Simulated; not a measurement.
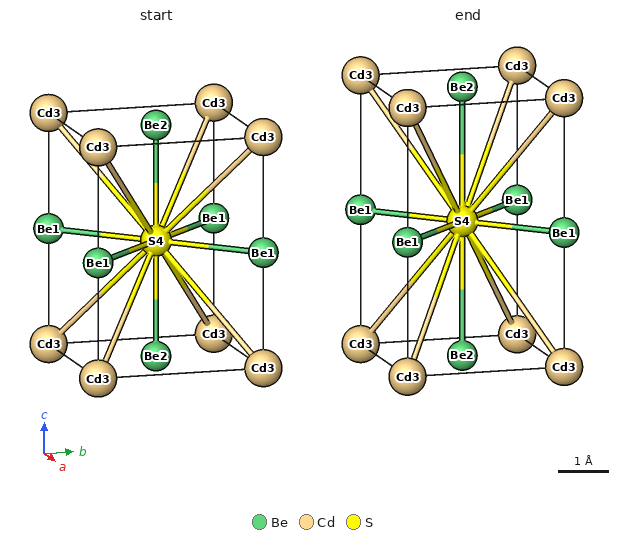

The structure of solid Be2CdS (a generated structure, set up in P4/mmm) before (left) and after (right) a relaxation, at one scale.

A ball-and-stick model of the cell of the calculation, seen slightly off an axis.

Level of theory: DFT PBE, scalar-relativistic, plane waves, PAW. (plane-wave cutoff 420 eV; k-point mesh 14 × 14 × 10; occupations gaussian; smearing width 0.1 eV; no spin polarisation; cell and atoms relaxed; force threshold 0.01 eV/Å; at most 80 steps)

**What changed between the two?**

The energy falls by 79.2 meV per atom in 8 accepted moves (11 points after the start). All forces vanish by symmetry, so only the cell relaxes. Pressure: −0.28 GPa at the start and 0.00 GPa at the end. The line search rejected the trial step at point 6 of the run, counted from 0. The SCF was repeated twice at an unchanged geometry on a basis and grid sized afresh for the cell, which shifted the energy by 1.2 meV per atom at most. The atoms keep their places relative to the cell (all moves are under 0.005 Å). The drawn cell changes as follows: a = b 3.505 → 3.321 Å (−5.3 %), c 4.802 → 5.583 Å (+16.3 %); the volume changes by +4.4 %. Among the contacts that change: Be2–S4 2.401 → 2.791 Å, Cd3–S4 3.451 → 3.648 Å, Be2–Cd3 2.478 → 2.348 Å, Be1–S4 2.478 → 2.348 Å. The space group stays P4/mmm (No. 123).

Limits of the set-up: without a dispersion correction the spacing of layers or molecules that only dispersion holds together is unreliable.

The PBE cell relaxation behind this (4 atoms in its input) took 2.6 min of wall time on one thread of Arm Neoverse V1, with a peak memory of 0.5 GiB. The command was `dft run input.yaml --threads 1 --pin off --max-ram 2560MiB --backend cpu --events-out ev --progress --plain --runs-dir out`. The host was shared, and the program was a development build.
